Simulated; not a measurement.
H3CCl: several calculations on one system

### Relaxation

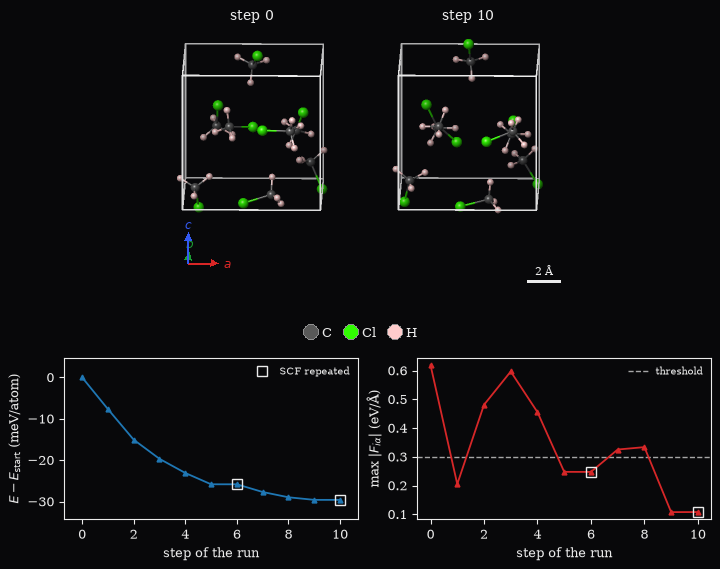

First and last geometry of a relaxation of an amorphous cell of composition H3CCl, with the history of the run. A ball-and-stick model of the cell of the calculation (origin shifted), seen from a free direction.

The cell holds 8 CH3Cl. The run prepares the start of a later molecular dynamics calculation, from a guessed geometry.

All numbers below come from an electronic-structure code, DFT r2SCAN-D3(BJ), scalar-relativistic, plane waves, PAW.

The input:
```yaml
accuracy: low
crystal:
  lattice:
    - [8.381516, 0.0, 0.0]
    - [0.0, 8.381516, 0.0]
    - [0.0, 0.0, 8.381516]
  atoms:
    - { symbol: C, position: [0.9836133, 0.911622, 0.8588373] }
    - { symbol: Cl, position: [1.0068116, 1.0301238, 0.6845205] }
    - { symbol: H, position: [1.0853827, 0.9313313, 0.9369979] }
    - { symbol: H, position: [0.8739621, 0.9463298, 0.9190578] }
    - { symbol: H, position: [0.977677, 0.7866195, 0.8242882] }
    - { symbol: C, position: [0.3881422, 0.4346359, 0.6513519] }
    - { symbol: Cl, position: [0.4278905, 0.2569183, 0.7599969] }
    - { symbol: H, position: [0.4875007, 0.5167053, 0.6670692] }
    - { symbol: H, position: [0.3744468, 0.4049957, 0.5256999] }
    - { symbol: H, position: [0.278803, 0.4880642, 0.6965721] }
    - { symbol: C, position: [0.8071324, 0.5394591, 0.9037123] }
    - { symbol: Cl, position: [0.8905479, 0.4905208, 0.7149953] }
    - { symbol: H, position: [0.7407877, 0.6505262, 0.8928952] }
    - { symbol: H, position: [0.7276985, 0.4436828, 0.9407485] }
    - { symbol: H, position: [0.9032244, 0.5533184, 0.9899025] }
    - { symbol: C, position: [0.2313177, 0.9450685, 0.3045878] }
    - { symbol: Cl, position: [0.3987953, 1.0715783, 0.2743601] }
    - { symbol: H, position: [0.1263797, 1.0009557, 0.2524421] }
    - { symbol: H, position: [0.2539501, 0.8308264, 0.2472205] }
    - { symbol: H, position: [0.2138651, 0.928068, 0.4321061] }
    - { symbol: C, position: [0.6799225, 0.6015024, 0.3546285] }
    - { symbol: Cl, position: [0.4767188, 0.6614063, 0.3453023] }
    - { symbol: H, position: [0.7114741, 0.5421925, 0.2435368] }
    - { symbol: H, position: [0.7541029, 0.7067107, 0.3714509] }
    - { symbol: H, position: [0.6952288, 0.5199222, 0.4544529] }
    - { symbol: C, position: [0.7092319, 0.2477651, 0.209962] }
    - { symbol: Cl, position: [0.762014, 0.1214687, 0.3719203] }
    - { symbol: H, position: [0.6216512, 0.3343985, 0.250935] }
    - { symbol: H, position: [0.8157382, 0.3088235, 0.1677388] }
    - { symbol: H, position: [0.6588668, 0.1753016, 0.1147416] }
    - { symbol: C, position: [0.5360854, 0.8714741, 0.8185095] }
    - { symbol: Cl, position: [0.3340726, 0.8668555, 0.7541922] }
    - { symbol: H, position: [0.5414248, 0.9248829, 0.9367191] }
    - { symbol: H, position: [0.5817809, 0.7500232, 0.8225223] }
    - { symbol: H, position: [0.6053793, 0.9422673, 0.7345977] }
    - { symbol: C, position: [0.1276107, 0.4344753, 0.1955443] }
    - { symbol: Cl, position: [0.1398213, 0.3212038, 0.3743952] }
    - { symbol: H, position: [0.1010942, 0.5579498, 0.2256346] }
    - { symbol: H, position: [0.2413406, 0.4273418, 0.1333418] }
    - { symbol: H, position: [0.033124, 0.3856043, 0.1211237] }
basis:
  ecutwfc: 500.0
kpoints:
  mp_grid: { grid: [1, 1, 1] }
hamiltonian:
  xc: r2scan
  dispersion: d3bj
scf:
  occupations: { method: fermi_dirac, width: 0.02 }
  lower_state_search: "off"
relax:
  f_tol: 0.3
  max_steps: 15
  adjacent_minimum: "off"
```

Run as
```bash
dft run input.yaml --threads 2 --pin off --max-ram 5120MiB --backend cpu --events-out ev --progress --plain --runs-dir out
```

> Read the history and describe the run.

It converged. The energy falls by 29.6 meV per atom in 8 accepted moves (10 points after the start). The largest force component left free by the constraints goes from 0.62 to 0.11 eV/Å. 2 steps only repeated the SCF at the same geometry. The forces were under the threshold at step 1 (counted from 0), but the run went on from there. Cl17 moves most: 1.18 Å roughly along [−3 −1 −3]. By element the largest moves are Cl 1.18 Å, H 1.03 Å, C 0.45 Å. The cell stays as it was. Among the contacts that change: C11–Cl12 1.777 → 1.786 Å, C16–Cl17 1.777 → 1.785 Å. The run took 94 s on 2 threads of AMD EPYC 7B13 (Zen 3), on a shared host, peak memory 1 GiB.

```csv
step,"E − E(0), meV/atom","largest force component, eV/Å",note
0,0.00,0.6189,
1,-7.67,0.2050,
2,-15.06,0.4807,
3,-19.68,0.5967,
4,-23.10,0.4552,
5,-25.83,0.2475,
6,-25.83,0.2473,"same geometry, SCF repeated"
7,-27.70,0.3251,
8,-28.97,0.3335,
9,-29.60,0.1074,
10,-29.60,0.1076,"same geometry, SCF repeated"
```

Limits of the set-up: the program's low-accuracy preset was used; the periodic images lie only 8.4 Å apart, so the values are limited by the cell's size.

### Dynamics

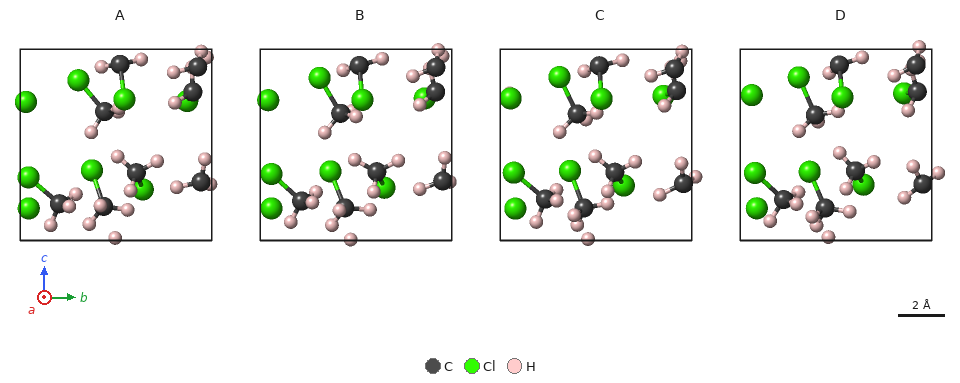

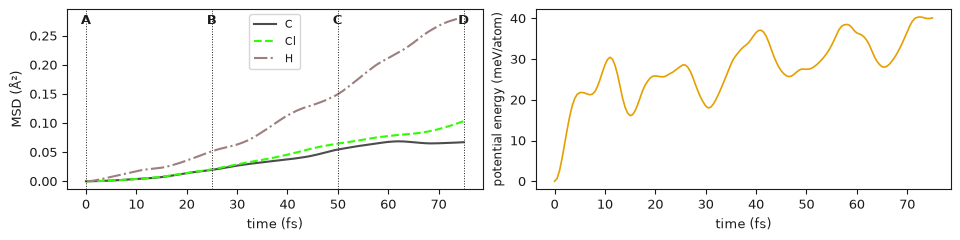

First-principles dynamics of a periodic cell with 8 CH3Cl at 1.139 g/cm³, 75 fs long. Frames (A at 0 fs, B at 25 fs, C at 50 fs, D at 75 fs) and the history of the run. A ball-and-stick model of the simulation cell, seen along the a axis.

The calculation used DFT r2SCAN-D3(BJ), scalar-relativistic, plane waves, PAW. Set-up: plane-wave cutoff 500 eV; k-point mesh 1 × 1 × 1; Fermi-Dirac smearing 0.02 eV; low-accuracy preset; Langevin thermostat (NVT); set temperature 400 K; time step 0.5 fs; H given the mass 2.014 u; friction 0.02 per fs.

Question: Describe the run.

Answer: Over the second half the temperature averages 341 K (spread ±37 K). The potential energy in the second half lies on average 33.0 meV per atom above the first frame. In the second half of the run the atoms are, in the root-mean-square, this far from where they began (common drift taken out): H 0.44 Å, Cl 0.27 Å, C 0.24 Å. The heavy atoms stay within a fraction of a molecule's size of their starting places; so short a run doesn't tell a liquid from a solid.

Limits of the set-up: the program's low-accuracy preset was used; masses were changed (H 2.014 u), which shifts the vibrations; the periodic images lie only 8.4 Å apart, so the values are limited by the cell's size.

### Dynamics

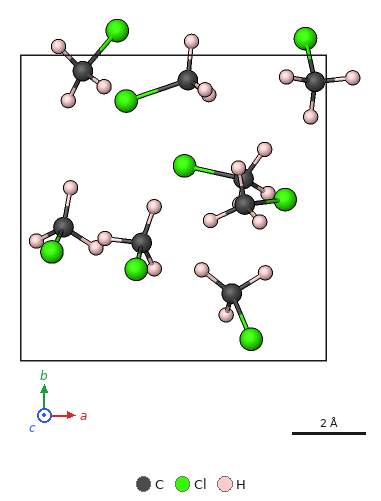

Starting frame of a dynamics run of a periodic cell with 8 CH3Cl at 1.139 g/cm³. It starts from the last geometry of an earlier run, with fresh velocities. Style: ball-and-stick. Shown: the simulation cell, along the c axis.

Method: DFT r2SCAN-D3(BJ), scalar-relativistic, plane waves, PAW.

Input file:
```yaml
accuracy: low
crystal:
  lattice:
    - [8.381516, 0.0, 0.0]
    - [0.0, 8.381516, 0.0]
    - [0.0, 0.0, 8.381516]
  atoms:
    - { symbol: C, position: [0.95894132, 0.90856873, 0.89604754] }
    - { symbol: Cl, position: [0.92781698, 1.05009156, 0.73946875] }
    - { symbol: H, position: [1.08245019, 0.9218964, 0.91676377] }
    - { symbol: H, position: [0.86592264, 0.92466524, 0.99090677] }
    - { symbol: H, position: [0.9447583, 0.79398695, 0.84042879] }
    - { symbol: C, position: [0.39213203, 0.38180076, 0.63507215] }
    - { symbol: Cl, position: [0.37446336, 0.29532659, 0.83232428] }
    - { symbol: H, position: [0.4330611, 0.50039937, 0.65515632] }
    - { symbol: H, position: [0.43327424, 0.2969095, 0.55114948] }
    - { symbol: H, position: [0.27176629, 0.39625858, 0.60095012] }
    - { symbol: C, position: [0.72928791, 0.50730731, 0.8968343] }
    - { symbol: Cl, position: [0.86149758, 0.5235072, 0.72819094] }
    - { symbol: H, position: [0.70875806, 0.62684626, 0.93647856] }
    - { symbol: H, position: [0.61704612, 0.45498053, 0.85477363] }
    - { symbol: H, position: [0.77823851, 0.45050055, 0.99769254] }
    - { symbol: C, position: [0.19979835, 0.94374852, 0.27482451] }
    - { symbol: Cl, position: [0.31221552, 1.07628255, 0.14807855] }
    - { symbol: H, position: [0.11987834, 1.02427109, 0.33229992] }
    - { symbol: H, position: [0.15207091, 0.84728013, 0.20389161] }
    - { symbol: H, position: [0.26909885, 0.89301516, 0.36645277] }
    - { symbol: C, position: [0.7253283, 0.59135156, 0.34404017] }
    - { symbol: Cl, position: [0.53234296, 0.63386235, 0.27159565] }
    - { symbol: H, position: [0.80509892, 0.54347466, 0.24977308] }
    - { symbol: H, position: [0.79441747, 0.68777461, 0.39026855] }
    - { symbol: H, position: [0.71277831, 0.50898332, 0.43737262] }
    - { symbol: C, position: [0.68672501, 0.21621245, 0.19378837] }
    - { symbol: Cl, position: [0.75018607, 0.06662797, 0.33287583] }
    - { symbol: H, position: [0.58851674, 0.29373174, 0.23237968] }
    - { symbol: H, position: [0.79670541, 0.28399819, 0.17022992] }
    - { symbol: H, position: [0.66841515, 0.14607052, 0.08128301] }
    - { symbol: C, position: [0.54327422, 0.9145503, 0.75729625] }
    - { symbol: Cl, position: [0.34148908, 0.84597535, 0.74864114] }
    - { symbol: H, position: [0.59933931, 0.88287151, 0.87457997] }
    - { symbol: H, position: [0.61156676, 0.86684614, 0.65929205] }
    - { symbol: H, position: [0.55512217, 1.0411476, 0.75264792] }
    - { symbol: C, position: [0.13629371, 0.43343138, 0.14971635] }
    - { symbol: Cl, position: [0.09854232, 0.35232758, 0.33927481] }
    - { symbol: H, position: [0.15940366, 0.56201469, 0.13023625] }
    - { symbol: H, position: [0.2429399, 0.36574717, 0.10380668] }
    - { symbol: H, position: [0.04794801, 0.38815658, 0.05829824] }
basis:
  ecutwfc: 500.0
kpoints:
  mp_grid: { grid: [1, 1, 1] }
hamiltonian:
  xc: r2scan
  dispersion: d3bj
scf:
  occupations: { method: fermi_dirac, width: 0.02 }
  lower_state_search: "off"
md:
  timestep: 0.5
  n_steps: 220
  ensemble: nve
  temperature: 400.0
  initial_velocities: maxwell_boltzmann
  seed: 187281
  masses: [{ species: H, mass: 2.014 }]
```

Launched with:
```bash
dft run input.yaml --threads 2 --pin off --max-ram 5120MiB --backend cpu --events-out ev --progress --plain --runs-dir out
```

Question: Predict how the run goes.

Answer: Over the second half the temperature averages 409 K (spread ±35 K). The potential energy in the second half lies on average 1.1 meV per atom below the first frame. Root-mean-square distances from the starting positions over the second half, with the common drift of all atoms taken out: H 0.79 Å, C 0.49 Å, Cl 0.41 Å. The heavy atoms stay within a fraction of a molecule's size of their starting places, while the hydrogen atoms travel further, as molecules turn; so short a run doesn't tell a liquid from a solid.

Along the run (each row but the first and the last is the mean over the interval that it begins):

| time (fs) | potential energy (meV/atom) | T (K) |
| --- | --- | --- |
| 0.0 | 0.0 | 400 |
| 18.0 | -1.1 | 409 |
| 36.0 | 0.7 | 395 |
| 54.0 | -0.1 | 401 |
| 72.0 | -1.4 | 411 |
| 90.0 | -2.6 | 421 |
| 108.0 | -0.2 | 402 |

The paths of the atoms:

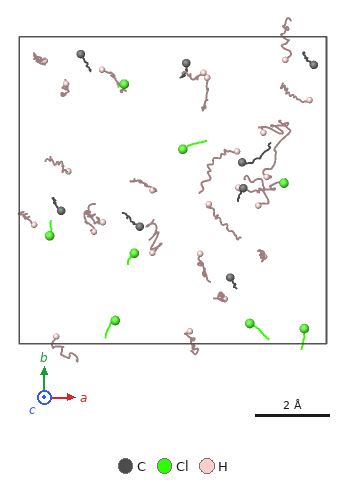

Limits of the set-up: the program's low-accuracy preset was used; masses were changed (H 2.014 u), which shifts the vibrations; the periodic images lie only 8.4 Å apart, so the values are limited by the cell's size.

Cost: 19 min on 2 threads of AMD EPYC 7B13 (Zen 3), on a shared host, peak memory 1.1 GiB.
